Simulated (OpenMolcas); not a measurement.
# triplet N2, step by step

Aim: the energy (UHF/STO-3G), then a single-point energy (CASSCF(2,2)/STO-3G), then the energy (CASPT2(2,2)/STO-3G), then the energy (SC-NEVPT2(2,2)/STO-3G), then a single-point energy (MRCI(2,2)/STO-3G) of triplet N2. 

The calculation is run with OpenMolcas 26.06.

2 further runs of the same task are left out: 2 set aside as unsound or not needed.

## 1. The system as given

The species is N2 (2 atoms), meant as a triplet with charge 0. SMILES of the parent species: `N#N`. Geometry: relaxed at PBE0-D4/def2-TZVP. That shape belongs to the parent species and isn't relaxed for this state.

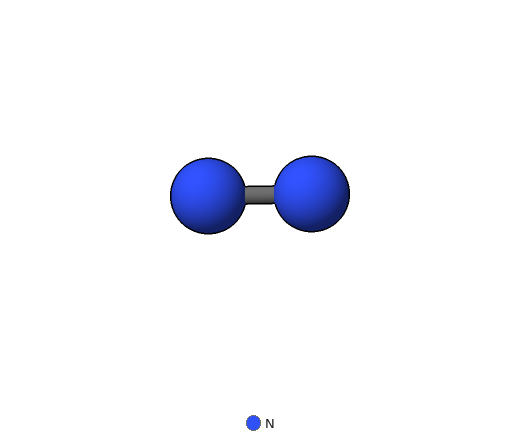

The structure, seen from a chosen angle (nitrogen blue).

## 2. A single-point energy at UHF/STO-3G (run 1)

step1.input reads:

```
>>> EXPORT MOLCAS_PRINT=2

&GATEWAY
 BasLib = $CurrDir
 Coord
 2
 angstrom
 N        0.465500      -0.150300       0.239800
 N       -0.465500       0.150300      -0.239800
 Basis = STO-3G
 Group = NoSym

&SEWARD

&SCF
 UHF
 Spin = 3
 Scramble = 0.25
 PrOrbitals = 1 1
```

The basis set STO-3G is read from a file made from the Basis Set Exchange's data (not shown).

On the command line:

```sh
$ export MOLCAS_MEM=1860
$ pymolcas step1.input > step1.log
```

The program printed:

```text
--- Start Module: gateway ---
[...]
--- Stop Module: gateway /rc=_RC_ALL_IS_WELL_ ---
--- Start Module: seward ---
[...]
      Basis functions           10
--- Stop Module: seward /rc=_RC_ALL_IS_WELL_ ---
--- Start Module: scf ---
[...]
       Convergence after  40 Iterations
[...]
::    Total SCF energy                               -107.2213774670
[...]
      Total spin, S                                     1.0000301702
[...]
      Total electronic charge=   14.000000
      Total            charge=   -0.000000
[...]
      Dipole Moment (debye):
      Origin of the operator (angstrom)=   -0.0000    0.0000    0.0000
                   X= -1.3292E-01               Y= -9.1832E-01               Z= -3.1755E-01           Total=  9.8072E-01
      Quadrupole Moment (debye*angstrom):
[...]
--- Stop Module: scf /rc=_RC_ALL_IS_WELL_ ---
[...]
```

Wall time 2.2 s (1 thread of Arm Neoverse V1, shared host); peak memory 0.37 GiB.

## 3. A single-point energy at CASSCF(2,2)/STO-3G (run 2)

step2.inp reads:

```
* N2 CASSCF

&GATEWAY
 BasLib=$CurrDir
 Coord
 2
 angstrom
 N        0.465500      -0.150300       0.239800
 N       -0.465500       0.150300      -0.239800
 Basis=STO-3G
 Group=NoSym

&SEWARD

&RASSCF
 FileOrb=$CurrDir/step1.UnaOrb
 Spin=3
 Nactel=2 0 0
 Inactive=6
 Ras2=2
 OrbListing=Nothing
```

The basis set STO-3G is read from a file made from the Basis Set Exchange's data (not shown).

On the command line:

```sh
$ export MOLCAS_MEM=1860
$ pymolcas step2.inp > step2.log
```

The program printed:

```text
--- Start Module: gateway ---
[...]
--- Stop Module: gateway /rc=_RC_ALL_IS_WELL_ ---
--- Start Module: seward ---
[...]
      Basis functions           10
--- Stop Module: seward /rc=_RC_ALL_IS_WELL_ ---
--- Start Module: rasscf ---
[...]
      Number of active orbitals                  2
[...]
      Spin quantum number                      1.0
[...]
      Active orbitals                            2
[...]
      Number of CSFs                             1
[...]
      Number of root(s) required                 1
[...]
      Convergence after 10 iterations
[...]
      printout of CI-coefficients larger than  0.05 for root  1
      energy=    -107.221336
      conf/sym  11     Coeff  Weight
             1  uu   1.00000 1.00000
      Natural orbitals and occupation numbers for root  1
      sym 1:   1.000000   1.000000
      ************************************************************************************************************************
      *                                                    Final results                                                     *
[...]
::    RASSCF root number  1 Total energy:   -107.22133625
[...]
      Total electronic charge=   14.000000
      Total            charge=   -0.000000
[...]
      Dipole Moment (debye):
      Origin of the operator (angstrom)=   -0.0000    0.0000    0.0000
                   X= -1.3599E-01               Y= -9.4064E-01               Z= -3.2521E-01           Total=  1.0045E+00
      Quadrupole Moment (debye*angstrom):
[...]
--- Stop Module: rasscf /rc=_RC_ALL_IS_WELL_ ---
[...]
```

Run time: 1.8 s. Hardware: 1 thread of Arm Neoverse V1, shared host; peak memory 0.37 GiB.

## 4. The energy at CASPT2(2,2)/STO-3G (run 3)

step3.inp reads:

```
* N2 CASPT2

&GATEWAY
 BasLib
 $CurrDir
 Coord
 2
 angstrom
 N        0.465500      -0.150300       0.239800
 N       -0.465500       0.150300      -0.239800
 Basis
 STO-3G
 Group
 NoSym

&SEWARD

&RASSCF
 FileOrb
 $CurrDir/step2.RasOrb
 Spin
 3
 Nactel
 2 0 0
 Inactive
 6
 Ras2
 2
 OrbListing
 Nothing

&CASPT2
 Imaginary
 0.1
 Frozen
 2
```

The basis set STO-3G is read from a file made from the Basis Set Exchange's data (not shown).

On the command line:

```sh
$ export MOLCAS_MEM=1860
$ pymolcas step3.inp > step3.log
```

The program printed:

```text
--- Start Module: gateway ---
[...]
--- Stop Module: gateway /rc=_RC_ALL_IS_WELL_ ---
[...]
      Basis functions           10
[...]
--- Start Module: rasscf ---
[...]
      Number of active orbitals                  2
[...]
      Spin quantum number                      1.0
[...]
      Active orbitals                            2
[...]
      Number of CSFs                             1
[...]
      Number of root(s) required                 1
[...]
      Convergence after  4 iterations
[...]
      printout of CI-coefficients larger than  0.05 for root  1
      energy=    -107.221336
      conf/sym  11     Coeff  Weight
             1  uu   1.00000 1.00000
      Natural orbitals and occupation numbers for root  1
      sym 1:   1.000000   1.000000
      ************************************************************************************************************************
      *                                                    Final results                                                     *
[...]
::    RASSCF root number  1 Total energy:   -107.22133625
[...]
      Total electronic charge=   14.000000
      Total            charge=   -0.000000
[...]
      Dipole Moment (debye):
      Origin of the operator (angstrom)=   -0.0000    0.0000    0.0000
                   X= -1.3606E-01               Y= -9.4063E-01               Z= -3.2526E-01           Total=  1.0045E+00
      Quadrupole Moment (debye*angstrom):
[...]
--- Stop Module: rasscf /rc=_RC_ALL_IS_WELL_ ---
--- Start Module: caspt2 ---
[...]
 ###    WARNING: User changed nr of frozen orbitals.                         ###
 ###############################################################################
[...]
      E2 (Variational):          -0.0775018672
      Total energy:            -107.2988381166
[...]
      Reference weight:           0.96330
[...]
::    CASPT2 Root  1     Total energy:   -107.29883812
[...]
--- Stop Module: caspt2 /rc=_RC_ALL_IS_WELL_ ---
[...]
```

It took 1.7 s on 1 thread of Arm Neoverse V1, shared host; peak memory 0.37 GiB.

## 5. A single-point energy at SC-NEVPT2(2,2)/STO-3G (run 4)

step4.inp reads:

```
&gateway
baslib
$CurrDir
coord
2
angstrom
N        0.465500      -0.150300       0.239800
N       -0.465500       0.150300      -0.239800
basis
STO-3G
group
NoSym
&seward
&rasscf
fileorb
$CurrDir/step2.RasOrb
spin
3
nactel
2 0 0
inactive
6
ras2
2
orblisting
Nothing
&caspt2
sc-nevpt2
frozen
2
```

The basis set STO-3G is read from a file made from the Basis Set Exchange's data (not shown).

On the command line:

```sh
$ export MOLCAS_MEM=1860
$ pymolcas step4.inp > step4.log
```

The program printed:

```text
--- Start Module: gateway ---

                                              &GATEWAY

                       available to each process: 1.9 GB of memory, 1 thread

 Basis Set     1 Label: N.STO-3G
 Basis set is read from library:.
 basistype.tbl is not found

++    Symmetry information:
      ---------------------

                    Character Table for C1

                             E
                    a        1  x, y, xy, Rz, z, xz, Ry, yz, Rx, I
--

++    Basis set information:
      ----------------------

      Basis set label: N.STO-3G.........

      Electronic valence basis set:
      ------------------
      Associated Effective Charge   7.000000 au
      Associated Actual Charge      7.000000 au
      Nuclear Model: Point charge

[... 134 lines left out ...]
                                         RASSCF iterations: Energy and convergence statistics
[... 19 lines left out ...]
      printout of CI-coefficients larger than  0.05 for root  1
[... 4 lines left out ...]
      Natural orbitals and occupation numbers for root  1
[... 10 lines left out ...]
      RASSCF energy for state  1                   -107.22133625
[... 13 lines left out ...]
      Von Neumann Entropy (Root   1) =  1.00000
[... 57 lines left out ...]
      Spin density orbitals for root   1 are written to the SPDORB.1 file
[... 74 lines left out ...]
 Compute H0 matrices for state    1
[... 4 lines left out ...]
********************************************************************************
  NEVPT2 EQUATION SOLUTION
--------------------------------------------------------------------------------
 ###############################################################################
 ###    Location: AixRd                                                      ###
 ###    File: LUCIEX                                                         ###
 ###    Premature abort while reading buffer from disk                       ###
 ###    End of file reached                                                  ###
 ###############################################################################

--- Stop Module: caspt2 /rc=-6 ---

.########################.
.# Non-zero return code #.
.########################.

    Timing: Wall=1.49 User=1.11 System=0.37
```

Run time: 1.7 s. Hardware: 1 thread of Arm Neoverse V1, shared host; peak memory 0.37 GiB.

The job broke off with an error.

## 6. The energy at MRCI(2,2)/STO-3G (run 5)

step5.input reads:

```
&GATEWAY
 BASLIB
 $CurrDir
 COORD
 2
 angstrom
 N        0.465500      -0.150300       0.239800
 N       -0.465500       0.150300      -0.239800
 BASIS
 STO-3G
 GROUP
 NoSym

&SEWARD

&RASSCF
 FILEORB
 $CurrDir/step2.RasOrb
 SPIN
 3
 NACTEL
 2 0 0
 INACTIVE
 6
 RAS2
 2
 ORBLISTING
 Nothing

&MOTRA
 LUMORB
 FROZEN
 2

&GUGA
 ELECTRONS
 10
 SPIN
 3
 INACTIVE
 4
 ACTIVE
 2
 CIALL
 1

&MRCI
 SDCI
```

The basis set STO-3G is read from a file made from the Basis Set Exchange's data (not shown).

On the command line:

```sh
$ export MOLCAS_MEM=1860
$ pymolcas step5.input > step5.log
```

The program printed:

```text
--- Start Module: gateway ---
[...]
--- Stop Module: gateway /rc=_RC_ALL_IS_WELL_ ---
[...]
      Basis functions           10
[...]
      Number of active orbitals                  2
[...]
      Spin quantum number                      1.0
[...]
      Active orbitals                            2
[...]
      Number of CSFs                             1
[...]
      Number of root(s) required                 1
[...]
      Convergence after  4 iterations
[...]
      printout of CI-coefficients larger than  0.05 for root  1
      energy=    -107.221336
      conf/sym  11     Coeff  Weight
             1  uu   1.00000 1.00000
      Natural orbitals and occupation numbers for root  1
      sym 1:   1.000000   1.000000
      ************************************************************************************************************************
      *                                                    Final results                                                     *
[...]
::    RASSCF root number  1 Total energy:   -107.22133625
[...]
      Dipole Moment (debye):
      Origin of the operator (angstrom)=   -0.0000    0.0000    0.0000
                   X= -1.3606E-01               Y= -9.4063E-01               Z= -3.2526E-01           Total=  1.0045E+00
      Quadrupole Moment (debye*angstrom):
[...]
      *** WARNING: Default frozen orbitals is overwritten by user input.
      *** Default values:   2
[...]
--- Start Module: guga ---
[...]
--- Stop Module: guga /rc=_RC_ALL_IS_WELL_ ---
--- Start Module: mrci ---
[...]
       (But an ACPF correction will be computed)
       USE THE DEFAULT ACPF G-VALUE GFAC=  0.20000000000000001
[...]
                      CI ENERGY:  -107.32684083
[...]
                ACPF CORRECTION:    -0.02535229
[...]
      Total electronic charge=   14.000000
      Total            charge=   -0.000000
[...]
     ACPF CORRECTION:     -0.02535229
[...]
  CI State   1     Total energy:   -107.32684083     QDav:     -0.03371580     QACPF:     -0.02535229
[...]
--- Stop Module: mrci /rc=_RC_ALL_IS_WELL_ ---
[...]
```

Wall time 1.8 s (1 thread of Arm Neoverse V1, shared host); peak memory 0.37 GiB.

## 7. Results

```
                                                 quantity                value
                          run 1, UHF/STO-3G: total energy        -107.22138 Eh
                         run 1, UHF/STO-3G: dipole moment               0.98 D
    run 1, UHF/STO-3G: HOMO energy (highest over α and β)             -7.70 eV
     run 1, UHF/STO-3G: LUMO energy (lowest over α and β)              0.52 eV
                                  run 1, UHF/STO-3G: ⟨S²⟩                2.000
                  run 2, CASSCF(2,2)/STO-3G: total energy        -107.22134 Eh
run 2, CASSCF(2,2)/STO-3G: dipole moment (CASSCF density)               1.00 D
                  run 3, CASPT2(2,2)/STO-3G: total energy        -107.29884 Eh
run 3, CASPT2(2,2)/STO-3G: dipole moment (CASSCF density)               1.00 D
                    run 5, MRCI(2,2)/STO-3G: total energy        -107.32684 Eh
  run 5, MRCI(2,2)/STO-3G: dipole moment (CASSCF density)               1.00 D
                             run 4, SC-NEVPT2(2,2)/STO-3G  no result (crashed)
```

What this shows: The shape has a centre of inversion, so the dipole (run 1, UHF/STO-3G) should vanish: the solution has broken the symmetry. The shape has a centre of inversion, so the dipole (run 2, CASSCF(2,2)/STO-3G) should vanish: the solution has broken the symmetry. The shape has a centre of inversion, so the dipole (run 3, CASPT2(2,2)/STO-3G) should vanish: the solution has broken the symmetry. The shape has a centre of inversion, so the dipole (run 5, MRCI(2,2)/STO-3G) should vanish: the solution has broken the symmetry. 1 of the 5 runs did not end normally.
